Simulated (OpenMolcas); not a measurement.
**One shape, several levels: ZrCl4 (zirconium tetrachloride)**

Aim: a comparison of 6 runs (HF/STO-3G, B2PLYP/def2-SVP, BLYP/def2-SVP, M06-L/def2-SVP, PBE/def2-SVP, r2SCAN/def2-SVP) of ZrCl4 (zirconium tetrachloride). 

The results are computed with OpenMolcas 26.06.

### 1 Starting point

ZrCl4: 5 atoms, total charge 0, spin state singlet. As SMILES, `Cl[Zr](Cl)(Cl)Cl`. One bond was lengthened or shortened from a relaxed shape.

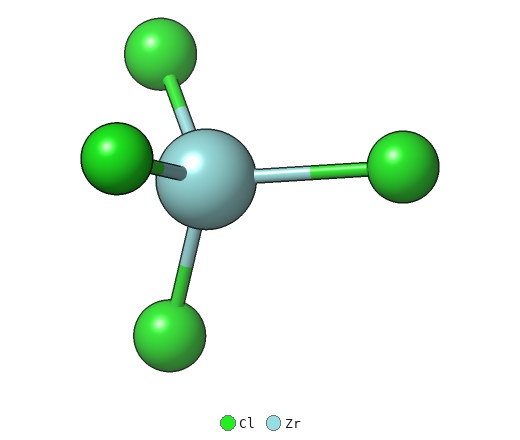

The structure, seen from a chosen angle (chlorine green, zirconium light teal).

### 2 A single-point energy at HF/STO-3G (run 1)

The input, test.inp:

```
* Cl4Zr Hartree-Fock
>>> EXPORT MOLCAS_PRINT=2

&GATEWAY
  BasLib = $CurrDir
  Coord
  5
  angstrom
  Cl       0.202322      -0.166283       2.439708
  Zr       0.312312       0.064517       0.137878
  Cl       1.857692      -1.434703      -0.715362
  Cl      -2.081750      -0.430080      -0.919260
  Cl       0.958572       2.224627      -0.391372
  Basis = STO-3G
  Group = NoSym

&SEWARD

&SCF
  Thresholds = 1e-10 1e-07 1e-07 1e-05
  PrOrbitals = 1 2
```

The basis set STO-3G is read from a file made from the Basis Set Exchange's data (not shown).

Command:

```sh
$ export MOLCAS_MEM=1860
$ pymolcas test.inp > test.log
```

The program printed:

```text
--- Start Module: gateway ---
[...]
--- Stop Module: gateway /rc=_RC_ALL_IS_WELL_ ---
--- Start Module: seward ---
[...]
      Basis functions           63
--- Stop Module: seward /rc=_RC_ALL_IS_WELL_ ---
[...]
--- Start Module: scf ---
[...]
       Convergence after  13 Iterations
[...]
::    Total SCF energy                              -5321.9939041319
[...]
      Total spin, S                                     0.0000000000
[...]
      Total electronic charge=  108.000000
      Total            charge=   -0.000000
[...]
      Dipole Moment (debye):
      Origin of the operator (angstrom)=    0.2648    0.0547    0.1169
                   X=  1.6936E+00               Y=  3.4984E-01               Z=  7.4761E-01           Total=  1.8840E+00
      Quadrupole Moment (debye*angstrom):
[...]
--- Stop Module: scf /rc=_RC_ALL_IS_WELL_ ---
[...]
```

It took 4.2 s on 1 thread of Intel Xeon Platinum 8259CL at 2.50GHz (Skylake/Cascade Lake), shared host; peak memory 0.4 GiB.

### 3 A single-point energy at B2PLYP/def2-SVP (core potential) (run 2)

The input, mol.input:

```
&GATEWAY
 BasLib = $CurrDir
 Coord
 5
 angstrom
 Cl       0.202322      -0.166283       2.439708
 Zr       0.312312       0.064517       0.137878
 Cl       1.857692      -1.434703      -0.715362
 Cl      -2.081750      -0.430080      -0.919260
 Cl       0.958572       2.224627      -0.391372
 Basis = def2-SVP
 Group = NoSym

&SEWARD
 GridInput
 Grid=UltraFine
 End of Grid

&SCF
 KSDFT = B2PLYP_SCF
 Thresholds = 1e-10 1e-07 1e-07 1e-05
 PrOrbitals = 1

&MBPT2
 Frozen = 20
```

The basis set def2-SVP is read from a file made from the Basis Set Exchange's data (not shown).

Command:

```sh
$ export MOLCAS_MEM=1860
$ pymolcas mol.input > mol.log
```

The program printed:

```text
--- Start Module: gateway ---
[...]
--- Stop Module: gateway /rc=_RC_ALL_IS_WELL_ ---
[...]
      Basis functions          103
[...]
--- Start Module: scf ---
[...]
       Convergence after  16 Iterations
[...]
::    Total KS-DFT energy                           -1886.6225760694
[...]
      Total spin, S                                     0.0000000000
[...]
      Total electronic charge=   80.000000
      Total            charge=   -0.000000
[...]
      Dipole Moment (debye):
      Origin of the operator (angstrom)=    0.2648    0.0547    0.1169
                   X=  1.8088E+00               Y=  3.7368E-01               Z=  7.9859E-01           Total=  2.0122E+00
      Quadrupole Moment (debye*angstrom):
[...]
--- Stop Module: scf /rc=_RC_ALL_IS_WELL_ ---
[...]
--- Start Module: mbpt2 ---
[...]
 ###    WARNING: MP2 implementation intended for RHF references only         ###
 ###############################################################################
MBPT2 WARNING: Reference function according to RunFile:KS-DFT
I'll assume you know what you're doing and continue
WARNING!
Default frozen orbitals as non valence orbitals is overwritten by user input.
Default values:  20
[...]
       Reference weight ( Cref**2 )         =        0.67809
::    Total MBPT2 energy                            -1887.5758929894
[...]
      Total MBPT2 calculations                           0.73      0.83
--- Stop Module: mbpt2 /rc=_RC_ALL_IS_WELL_ ---
[...]
```

Run time: 29 s. Hardware: 1 thread of Intel Xeon Platinum 8259CL at 2.50GHz (Skylake/Cascade Lake), shared host; peak memory 0.58 GiB.

Runs 3 to 5 aren't shown in full; the table further down has their settings and results.

### 4 A single-point energy at r2SCAN/def2-SVP (core potential) (run 6)

The input, coord.xyz:

```xyz
5

Cl     0.202322    -0.166283     2.439708
Zr     0.312312     0.064517     0.137878
Cl     1.857692    -1.434703    -0.715362
Cl    -2.081750    -0.430080    -0.919260
Cl     0.958572     2.224627    -0.391372
```

The input, calc.inp:

```
&GATEWAY
  BASLIB=$CurrDir
  COORD=coord.xyz
  BASIS=def2-SVP
  GROUP=NoSym

&SEWARD
  GRIDINPUT
  Grid=UltraFine
  End of Grid

&SCF
  KSDFT=2
  1.0 MGGA_X_R2SCAN
  1.0 MGGA_C_R2SCAN
  THRESHOLDS=1e-10 1e-07 1e-07 1e-05
  PRORBITALS=0
```

The basis set def2-SVP is read from a file made from the Basis Set Exchange's data (not shown).

Command:

```sh
$ export MOLCAS_MEM=1860
$ pymolcas calc.inp > calc.log
```

The program printed:

```text
--- Start Module: gateway ---
[...]
--- Stop Module: gateway /rc=_RC_ALL_IS_WELL_ ---
--- Start Module: seward ---
[...]
      Basis functions          103
--- Stop Module: seward /rc=_RC_ALL_IS_WELL_ ---
[...]
--- Start Module: scf ---
[...]
       Convergence after  17 Iterations
[...]
::    Total KS-DFT energy                           -1887.5024842014
[...]
      Total spin, S                                     0.0000000000
[...]
      Total electronic charge=   80.000000
      Total            charge=   -0.000000
[...]
      Dipole Moment (debye):
      Origin of the operator (angstrom)=    0.2648    0.0547    0.1169
                   X=  1.6513E+00               Y=  3.4115E-01               Z=  7.2908E-01           Total=  1.8371E+00
      Quadrupole Moment (debye*angstrom):
[...]
--- Stop Module: scf /rc=_RC_ALL_IS_WELL_ ---
[...]
```

Wall time 38 s (1 thread of Intel Xeon Platinum 8259CL at 2.50GHz (Skylake/Cascade Lake), shared host); peak memory 0.58 GiB.

### 5 Overview of the runs

| run | level | frozen core orbitals | integration grid | energy (Eh) | dipole moment (D) | HOMO energy (eV) | LUMO energy (eV) | wall time |
| --- | --- | --- | --- | --- | --- | --- | --- | --- |
| 1 | HF/STO-3G | – | – | -5321.993904 | 1.88 | -10.25 | 2.56 | 4.2 s |
| 2 | B2PLYP/def2-SVP (core potential) | 20 | UltraFine | -1886.879972 | 2.01 | -9.98 | -1.85 | 29 s |
| 3 | BLYP/def2-SVP (core potential) | – | UltraFine | -1887.540621 | 1.70 | -7.22 | -3.55 | 34 s |
| 4 | M06-L/def2-SVP (core potential) | – | UltraFine | -1887.622374 | 1.88 | -7.82 | -3.85 | 40 s |
| 5 | PBE/def2-SVP (core potential) | – | UltraFine | -1886.844375 | 1.73 | -7.47 | -3.79 | 35 s |
| 6 | r2SCAN/def2-SVP (core potential) | – | UltraFine | -1887.502484 | 1.84 | -7.90 | -3.81 | 38 s |

### 6 Outcome

| quantity | value |
| --- | --- |
| run 6: total energy | -1887.50248 Eh |
| run 6: dipole moment | 1.84 D |
| run 6: HOMO energy | -7.90 eV |
| run 6: LUMO energy | -3.81 eV |
| run 6: HOMO–LUMO gap | 4.09 eV |

What this shows: The dipole moment (its size) runs from 1.70 D (BLYP/def2-SVP) to 2.01 D (B2PLYP/def2-SVP). A double hybrid's value is that of its SCF part. The HOMO–LUMO gap runs from 3.67 eV (BLYP/def2-SVP) to 12.82 eV (HF/STO-3G). The two ends differ in method and basis and core potential. For B2PLYP the log adds the whole second-order term; the table takes 0.27 of it, as the functional is defined. Totals of different functionals can't be ranked against each other. Some runs of one species differ in core potentials or relativity; totals across that change don't compare. In run 1 the basis is minimal, so the values are rough. In run 1 relativity is left out where basis or elements ask for it. All runs together took 3 min, the longest 40 s.
